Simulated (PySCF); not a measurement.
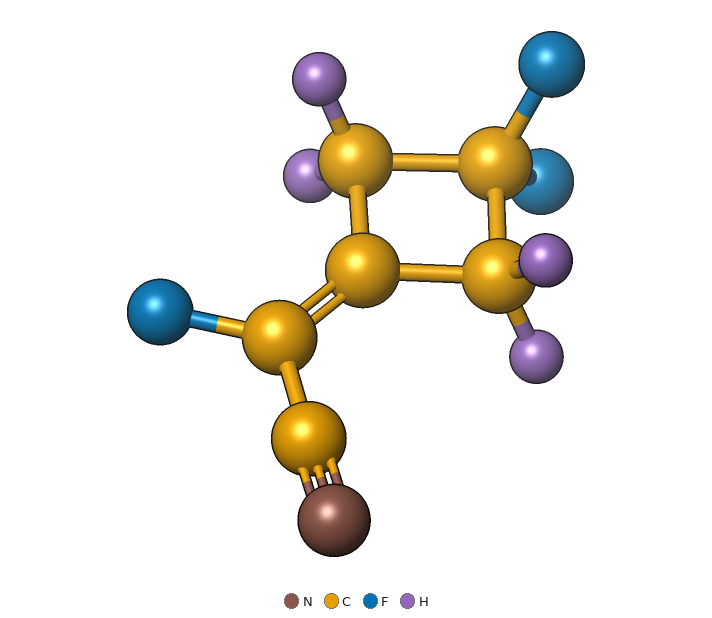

The computed structure is the end point of a GFN2-xTB optimisation. No frequency run is at hand to confirm it as a minimum. Method: PBE0/def2-SVPD, gas phase (PySCF 2.14.0). Excitations: vertical, linear response.

Computed properties:

The species is C6H4F3N (`N#CC(F)=C1CC(F)(F)C1`).
- dipole moment: 2.23 D
- HOMO energy (Kohn–Sham orbital): −8.23 eV
- LUMO energy (Kohn–Sham orbital): −1.98 eV
- HOMO–LUMO gap: 6.24 eV
- mean static polarisability: 76.6 bohr³
- lowest vertical singlet excitation: 5.91 eV
- its oscillator strength: 0.429

The TDDFT PBE0/def2-SVPD run behind this (14 atoms in its input) took 62 s on one thread of Intel Xeon Platinum 8488C, with a peak memory of 0.95 GiB. The host was shared, so the time is rough.
